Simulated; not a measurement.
**What other settings do to the phonons of Na3SF (built on the sites of a database entry of Ag3SI)**

Wanted: the effect of changed and faulty phonon settings on Na3SF (built on the sites of a database entry of Ag3SI).

Method: DFT PBEsol, scalar-relativistic, plane waves, PAW.

The structure was built from a prototype and need not be the compound's stable phase.

## Step 1: The starting structure

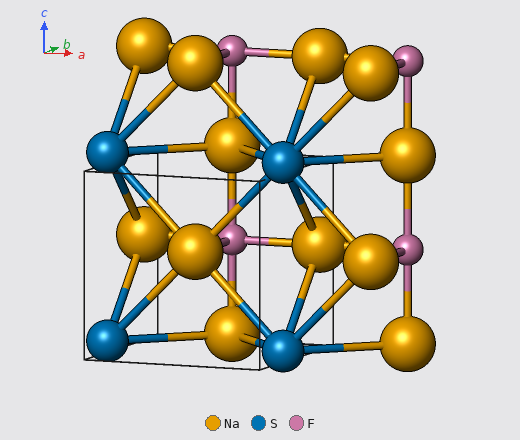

The starting structure, seen slightly off an axis (sodium orange, sulfur blue, fluorine pink). 2×1×2 cells are drawn.

## Step 2: Linear response at the zone centre

The cell comes from relaxations at this level that are not shown. The zone centre comes first: it holds the modes that light can see, as far as symmetry allows. The response to a homogeneous field gives the Born charges and the dielectric tensor, and its change with displacement the Raman tensors.

The input, input.yaml:

```yaml
crystal:
  lattice:
    - [3.107650265, 1.7942027171, 2.5377251456]
    - [-3.107650265, 1.7942027171, 2.5377251456]
    - [0.0, -3.588405434, 2.5377251456]
  atoms:
    - { symbol: Na, position: [0.593679073, 0.5938957851, 0.0937757488] }
    - { symbol: Na, position: [0.0937757488, 0.593679073, 0.5938957851] }
    - { symbol: Na, position: [0.5938957851, 0.0937757488, 0.593679073] }
    - { symbol: S, position: [0.0937761978, 0.0937761978, 0.0937761978] }
    - { symbol: F, position: [0.5937731954, 0.5937731954, 0.5937731954] }
kpoints:
  mp_grid: { grid: [6, 6, 6] }
hamiltonian:
  xc: pbesol
scf:
  occupations: { method: fixed }
output:
  eigenvalues: true
phonons:
  method: dfpt
  dielectric: true
  rigid_motions: translations
  raman: true
```

Run with:

```sh
$ dft run input.yaml --threads 8 --pin off --max-ram 14336MiB --backend cpu --events-out ev --progress --plain --runs-dir out
```

Numbers of over 12 decimals in the logs are rounded to 6 here.

What it wrote:

```text
Engine: dft, x86_64-unknown-linux-gnu
Pseudopotentials: kind: paw
Pseudopotential: Na, paw, valence charge 9, recommended cutoff 420 eV (normal), Na.paw
Pseudopotential: S, paw, valence charge 6, recommended cutoff 420 eV (normal), S.paw
Pseudopotential: F, paw, valence charge 7, recommended cutoff 420 eV (normal), F.paw
Functional definition: PBEsol
  exchange = pbesol_x
  correlation = pbesol_c
Crystal: 5 atoms, lattice volume = 84.898 Å³
Basis set: ecut = 420 eV, 1647 PW (Γ), exchange–correlation on 60×60×60 points (8 copies of the dense FFT grid, shifted against one another)
Bands: 25, of which v1, the nominal top of the filled ones, is band 20 counted from 1 (19 counted from 0)
Symmetry: 3 space group operations
k-points: 112 of 216 (irreducible under 1 space group operation, time reversal used)
Non-local potential: Na, projectors of the file, l = 0: 3, l = 1: 2, l = 2: 1
Non-local potential: S, projectors of the file, l = 0: 2, l = 1: 2, l = 2: 2
Non-local potential: F, projectors of the file, l = 0: 2, l = 1: 2, l = 2: 1
PAW form: soft (Blöchl's): semilocal exchange-correlation on the pseudo side does not see the compensation charge
PAW frozen core: Na, regenerated for the run's functional, and the local potential with it (the file was generated under x = pbe(κ = 0.804, μ = 0.219515), c = pbe(β = 0.066725))
PAW frozen core: S, regenerated for the run's functional, and the local potential with it (the file was generated under x = pbe(κ = 0.804, μ = 0.219515), c = pbe(β = 0.066725))
PAW frozen core: F, regenerated for the run's functional, and the local potential with it (the file was generated under x = pbe(κ = 0.804, μ = 0.219515), c = pbe(β = 0.066725))
PAW one-centre angular grid: Na, 110 points (default); XC on 64 Gauss nodes
PAW one-centre angular grid: S, 110 points (default); XC on 64 Gauss nodes
PAW one-centre angular grid: F, 110 points (default); XC on 64 Gauss nodes
Initial density: superposition of atomic densities (neutral atoms: chi_scale 0, normalization atom), corrected by the library's trained network
Initial wavefunctions: pseudopotential atomic-orbital guess
Functional: x = pbesol(κ = 0.804, μ = 0.123457), c = pbesol(β = 0.046)
SCF iter   1: F=—  HF=-6118.530671 eV  |F-HF|=—  |Δ(HF+E_count)|=         —  Δρ=8.76e-3  dr2=5.28e-2  ethr=1.77e-3  ⟨swp⟩=4.6  Hψ=10301  notcnv=0  defer=298
preconditioner: auto → Resta (q_TF=auto, 2.407 Å⁻¹)  ε∞=2.2  [insulator: Δε(μ)=2.435 eV  Ē_g=20.867 eV  n_scr=18 (ndim 8)  ℏωp=22.8 eV  f_vac=0.000  ε∞_Penn≈2.2]
SCF iter   2: F=—  HF=-6118.513989 eV  |F-HF|=—  |Δ(HF+E_count)|=   1.67e-2  Δρ=3.22e-3  dr2=4.45e-3  ethr=1.32e-4  ⟨swp⟩=2.0  Hψ=5820  notcnv=0  defer=323
SCF iter   3: F=—  HF=-6118.513081 eV  |F-HF|=—  |Δ(HF+E_count)|=   9.08e-4  Δρ=8.57e-4  dr2=8.16e-4  ethr=1.11e-5  ⟨swp⟩=2.0  Hψ=4818  notcnv=0  defer=324
SCF iter   4: F=—  HF=-6118.513035 eV  |F-HF|=—  |Δ(HF+E_count)|=   4.64e-5  Δρ=3.44e-4  dr2=1.24e-4  ethr=2.04e-6  ⟨swp⟩=2.0  Hψ=3428  notcnv=0  defer=330
SCF iter   5: F=—  HF=-6118.513042 eV  |F-HF|=—  |Δ(HF+E_count)|=   7.64e-6  Δρ=5.12e-5  dr2=1.92e-6  ethr=3.10e-7  ⟨swp⟩=2.0  Hψ=3472  notcnv=0  defer=112
SCF iter   6: F=—  HF=-6118.513042 eV  |F-HF|=—  |Δ(HF+E_count)|=   6.25e-8  Δρ=1.49e-5  dr2=1.68e-7  ethr=4.80e-9  ⟨swp⟩=2.3  Hψ=4524  notcnv=0  defer=112
SCF iter   7: F=—  HF=-6118.513043 eV  |F-HF|=—  |Δ(HF+E_count)|=   7.93e-8  Δρ=2.03e-6  dr2=2.45e-9  ethr=4.19e-10  ⟨swp⟩=3.0  Hψ=4928  notcnv=0  defer=112
SCF iter   8: F=-6118.513043 eV  HF=-6118.513043 eV  |F-HF|=6.09e-11  |Δ(HF+E_count)|=   3.82e-9  Δρ=3.08e-7  dr2=5.94e-11  ethr=1.00e-12  ⟨swp⟩=9.3  Hψ=17305  notcnv=0
SCF 1 converged in 8 iterations: F = -6118.513043 eV  dr2 = 5.94e-11
  greatest PAW one-centre occupation: 0.999 electrons in one spin orbital (limit 2), on the Na atom at site 2 (counted from 0), in its partial waves of l = 0
DFPT response loops at Γ: preconditioner auto → none (the input reference at scf.mixing.eps_inf says where Resta's filter doesn't serve); β = 0.50; Broyden in place of MSR1
── the response to a field inside a basis, on 8×8×8 k-points: an SCF that follows is theirs, and a resumed run solves both again ──
Bands: 21, of which v1, the nominal top of the filled ones, is band 20 counted from 1 (19 counted from 0)
k-points: 88
Initial density: handed on by an earlier stage of this run
Initial wavefunctions: pseudopotential atomic-orbital guess (no wavefunctions were taken with the density)
Eigensolver: Dense (88 Hₖ)
SCF iter   1: F=—  HF=-6118.508562 eV  |F-HF|=—  |Δ(HF+E_count)|=         —  Δρ=3.36e-4  dr2=1.71e-5  ethr=1.00e-1
preconditioner: auto → Resta (q_TF=auto, 2.407 Å⁻¹)  ε∞=2.4  [insulator: Δε(μ)=2.648 eV  Ē_g=18.989 eV  n_scr=18 (ndim 8)  ℏωp=22.8 eV  f_vac=0.000  ε∞_Penn≈2.4]
SCF iter   2: F=—  HF=-6118.508561 eV  |F-HF|=—  |Δ(HF+E_count)|=   1.18e-6  Δρ=1.32e-4  dr2=4.84e-6  ethr=4.28e-8
SCF iter   3: F=—  HF=-6118.508561 eV  |F-HF|=—  |Δ(HF+E_count)|=   3.27e-7  Δρ=6.58e-5  dr2=6.18e-7  ethr=1.21e-8
SCF iter   4: F=—  HF=-6118.508561 eV  |F-HF|=—  |Δ(HF+E_count)|=   1.72e-7  Δρ=1.52e-6  dr2=1.02e-9  ethr=1.55e-9
SCF iter   5: F=-6118.508561 eV  HF=-6118.508561 eV  |F-HF|=4.55e-12  |Δ(HF+E_count)|=  8.10e-10  Δρ=2.59e-7  dr2=5.34e-11  ethr=2.56e-12
SCF 1 converged in 5 iterations: F = -6118.508561 eV  dr2 = 5.34e-11
DFPT response loops at Γ: mixed as the last ones told, above
DFPT response loops at Γ: mixed as the last ones told, above
WARN: field response: ε∞ stands inside a basis, on 8×8×8 points; the force constants stand on the 6×6×6 k-mesh, whose period is 13.18 times the interband length at k = (0.0000, 0.0000, 0.0000), direct gap 2.586 eV, under 14: take them and everything formed from them as unconverged, and compare with a denser kpoints.mp_grid
SCF converged after 8 iterations
Free energy (F): -6118.513043 eV
Harris-Foulkes:  -6118.513043 eV  (|F-HF|=6.09e-11)
Internal energy: -6118.513043 eV  (E = F + TS)
E sigma→0 (E₀):  -6118.513043 eV
Fermi energy:    3.686549 eV
--- Per-component energies (eV) ---
  E_band       = -659.840608
  E_kinetic    = 677.839328
  E_local      = -4639.136553  (includes V_loc(G=0)·N_el)
  E_nonlocal   = 450.276066
  E_hartree    = 1689.506253
  E_xc         = -291.916669
  E_vxc        = -340.398981  (∫ρ·V_xc dr)
  E_paw        = -1538.122908  (= ΣΔE_a)
  E_vpaw       = -187.434796  (= ΣTr[D̂ρ^β])
  E_aug_tail   = 0.001769  (compensation charges beyond the density's cutoff)
  E_ewald      = -2467.228801
  E_core_change = 0.268473  (= ΣΔE_core)
  E_smearing   = -0.000000  (= −TS)
  E_closure    = 0.000000  (closes the sum)
  Σ components = -6118.513043   (vs F -6118.513043, Δ=0.00e0)
--- Band table (eV; the first three rows and the last of 112) ---
  k-point 0: bands = [... 16 lower, -0.9225, 3.5469, 3.5469, 3.5470, 6.1327, 9.1666, 9.1666, 13.2829, ... 1 higher]
  k-point 1: bands = [... 16 lower, -0.9196, 2.9954, 3.5508, 3.5509, 6.6893, 9.3151, 9.6766, 12.5841, ... 1 higher]
  k-point 2: bands = [... 16 lower, -0.9130, 2.2270, 3.5588, 3.5589, 7.5847, 9.6653, 10.3374, 11.8647, ... 1 higher]
  k-point 111: bands = [... 16 lower, -1.2144, 2.5763, 2.5766, 2.5766, 9.3670, 9.3682, 9.3682, 11.9365, ... 1 higher]
--- Phonons (Γ-DFPT): 7 representative perturbations + reference, on 112 of 216 k-points (Σ response iterations 22) ---
  k mesh reduced under 1 symmetry operation, with k and −k counted as one. Each operation leaves every solved perturbation unchanged. A smaller set is not considered because the run solves the response to a homogeneous field
  ASR residual: 4.796e-3 → 0.000e0 eV/Å²; symmetrization residual: 3.520e-6 eV/Å²
  ASR residual per site (eV/Å²): 4.09e-3 3.06e-3 3.06e-3 1.55e-4 4.80e-3
  Γ frequencies (cm⁻¹): 0.00 0.00 0.00 82.38 82.40 82.40 109.00 109.10 109.10 203.38 203.38 203.40 363.16 363.16 363.18
  ε∞ (high-frequency dielectric tensor):
        3.395520    -0.000000     0.000000
       -0.000000     3.395520     0.000000
        0.000000     0.000000     3.395794
  ε⁰ (static dielectric tensor: ions relaxed, cell fixed):
       16.908039     0.000000     0.000000
        0.000000    16.908039     0.000000
        0.000000     0.000000    16.948810
  ε⁰ − ε∞ (ionic part):
       13.512519     0.000000     0.000000
        0.000000    13.512519     0.000000
        0.000000     0.000000    13.553016
  softest optical mode at Γ: 82.38 cm⁻¹; the repairs (sum rule, projections) moved no ω² at Γ by more than (8.57 cm⁻¹)²
  Born effective charges Z* (e; rows j = field, columns β = displacement):
    site 0:
         1.21808   -0.00004   -0.00001
         0.00002    0.95500    0.18592
         0.00000    0.18595    1.08719
    site 1:
         1.02076   -0.11395   -0.16100
        -0.11388    1.15232   -0.09297
        -0.16104   -0.09297    1.08719
    site 2:
         1.02078    0.11389    0.16102
         0.11396    1.15231   -0.09295
         0.16103   -0.09297    1.08719
    site 3:
        -1.96961    0.00011   -0.00000
        -0.00011   -1.96961   -0.00000
         0.00000   -0.00000   -1.97148
    site 4:
        -1.29002   -0.00001    0.00000
         0.00001   -1.29002   -0.00000
        -0.00000   -0.00000   -1.29007
  Z* charge neutrality: 1.851e-3 e pre-enforcement
  solved inside a basis spanned on kpoints, on 8×8×8 k-points transformed towards the longest dipole: ε∞ is read to err by 8.7e-3, Z* by 1.1e-2 e (field_mesh: kpoints solves on kpoints); Z* is corrected for what the basis lacks
  Raman tensors (in the event stream and the table raman_tensors.tsv): an entry may err by 3.2e-3 Å², one of the second-order susceptibility by 6.0e-3 pm/V (basis, points and sum rule); their sum over the sites missed zero by 1.060e-3 Å² ahead of its enforcement
  optical modes at Γ without the LO–TO term, one row a degenerate level:
      ω (cm⁻¹)  modes    IR ((D/Å)²/amu)  static Raman (Å⁴/amu)  depolarisation
         82.38      1             0.0000                 0.0000               —
         82.40      2             0.0000                 0.0000               —
        109.00      1             6.1154                 0.0000               —
        109.10      2            12.2152                 0.0000               —
        203.38      2             0.8187                 0.0000               —
        203.40      1             0.4098                 0.0000               —
        363.16      2             3.9077                 0.0000               —
        363.18      1             1.9552                 0.0000               —
  optical modes at Γ + LO–TO along q̂ = [1.0000, 0.0000, 0.0000]:
      ω (cm⁻¹)  modes    IR ((D/Å)²/amu)  static Raman (Å⁴/amu)  depolarisation
         82.38      1             0.0000                 0.0000               —
         82.40      1             0.0000                 0.0000               —
         82.40      1             0.0000                 0.0000               —
        109.00      1             6.1154                 0.0000               —
        109.10      1             6.1076                 0.0000               —
        191.82      1             0.6150                 0.0000               —
        203.38      1             0.4093                 0.0000               —
        203.40      1             0.4098                 0.0000               —
        238.90      1             3.6525                 0.0000               —
        363.16      1             1.9538                 0.0000               —
        363.18      1             1.9552                 0.0000               —
        392.37      1             4.2033                 0.0000               —
  optical modes at Γ + LO–TO along q̂ = [0.0000, 1.0000, 0.0000]:
      ω (cm⁻¹)  modes    IR ((D/Å)²/amu)  static Raman (Å⁴/amu)  depolarisation
         82.38      1             0.0000                 0.0000               —
         82.40      1             0.0000                 0.0000               —
         82.40      1             0.0000                 0.0000               —
        109.00      1             6.1154                 0.0000               —
        109.10      1             6.1076                 0.0000               —
        191.82      1             0.6150                 0.0000               —
        203.38      1             0.4093                 0.0000               —
        203.40      1             0.4098                 0.0000               —
        238.90      1             3.6525                 0.0000               —
        363.16      1             1.9538                 0.0000               —
        363.18      1             1.9552                 0.0000               —
        392.37      1             4.2033                 0.0000               —
  optical modes at Γ + LO–TO along q̂ = [0.0000, 0.0000, 1.0000]:
      ω (cm⁻¹)  modes    IR ((D/Å)²/amu)  static Raman (Å⁴/amu)  depolarisation
         82.38      1             0.0000                 0.0000               —
         82.40      2             0.0000                 0.0000               —
        109.10      2            12.2152                 0.0000               —
        191.83      1             0.6155                 0.0000               —
        203.38      2             0.8187                 0.0000               —
        238.95      1             3.6558                 0.0000               —
        363.16      2             3.9077                 0.0000               —
        392.42      1             4.2092                 0.0000               —
```

It took 77 s on 8 threads of Intel Xeon 6975P-C (Granite Rapids), shared host; peak memory 2.2 GiB; 9.4 min of CPU time.

In the SCF lines HF is the Harris–Foulkes energy and dr2 the Hartree energy of the density residual, in eV; the loop may stop once dr2 is under the threshold and the program's other checks hold. Hψ counts applications of the Hamiltonian.

This step gave:

| Item | Value |
| --- | --- |
| gap on the k-mesh | 2.446 eV |
| volume per atom | 16.98 Å³ |
| sum-rule residual before enforcement | 0.004796 eV/Å² |
| miss of the charge sum rule | 0.001851 e |
| estimated error of the dielectric tensor | 0.008654 |
| estimated error of the Born charges | 0.01146 e |
| point group | 3 |
| highest optical mode at the zone centre (no LO-TO term) | 363.2 cm⁻¹ |
| lowest optical zone-centre mode | 82.38 cm⁻¹ |
| mean high-frequency dielectric constant | 3.396 |
| largest Born charge (third of the trace) | -1.970 e |
| mean static dielectric constant | 16.92 |
| top of the zone-centre spectrum with the field | 392.4 cm⁻¹ |

Without the LO-TO term. Patterns of degenerate modes are one choice out of their space. The modes at Γ (shares of kinetic energy by element, %):

| mode | frequency (cm⁻¹) | Na % | S % | F % |
| --- | --- | --- | --- | --- |
| 1 | 0.0 | 57 | 27 | 16 |
| 2 | 0.0 | 57 | 27 | 16 |
| 3 | 0.0 | 57 | 27 | 16 |
| 4 | 82.4 | 100 | 0 | 0 |
| 5 | 82.4 | 100 | 0 | 0 |
| 6 | 82.4 | 100 | 0 | 0 |
| 7 | 109.0 | 39 | 61 | 0 |
| 8 | 109.1 | 39 | 61 | 0 |
| 9 | 109.1 | 39 | 61 | 0 |
| 10 | 203.4 | 52 | 12 | 36 |
| 11 | 203.4 | 52 | 12 | 36 |
| 12 | 203.4 | 52 | 12 | 36 |
| 13 | 363.2 | 51 | 0 | 49 |
| 14 | 363.2 | 51 | 0 | 49 |
| 15 | 363.2 | 51 | 0 | 49 |

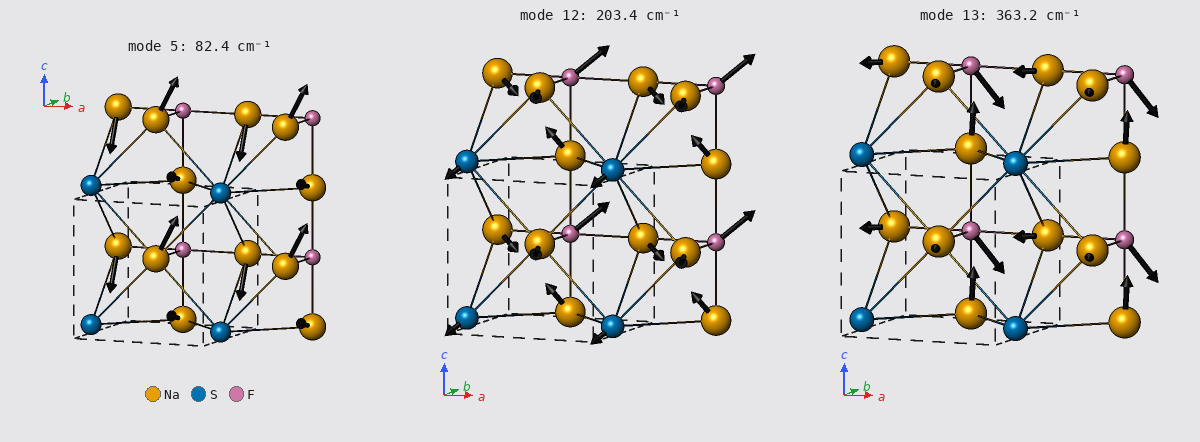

Displacement patterns of modes 5, 12 and 13 at Γ; arrows are exaggerated. 2×1×2 cells are drawn.

Before it was imposed, the acoustic sum rule was missed by 0.0048 eV/Å² and the charge sum rule by 0.0019 e. Small misses are needed for a sound result but don't prove that mesh and cutoff are converged. The lowest optical mode is real, 82.4 cm⁻¹.

The log warns of the k mesh: “the force constants stand on the 6×6×6 k-mesh, whose period is 13.18 times the interband length at k = (0.0000, 0.0000, 0.0000), direct gap 2.586 eV, under 14: take them and everything formed from them as unconverged”.

(Continued in part 2 of 2.)

[Logs are printed without paths, hosts, clocks, repeated set-up lines and the standing remarks that a program may print on its own settings, such as how far it seeks lower states.]

[Hosts, paths, dates, database ids (printed as entryN), source tags and the programs' standing remarks are cut or masked in the printed files.]
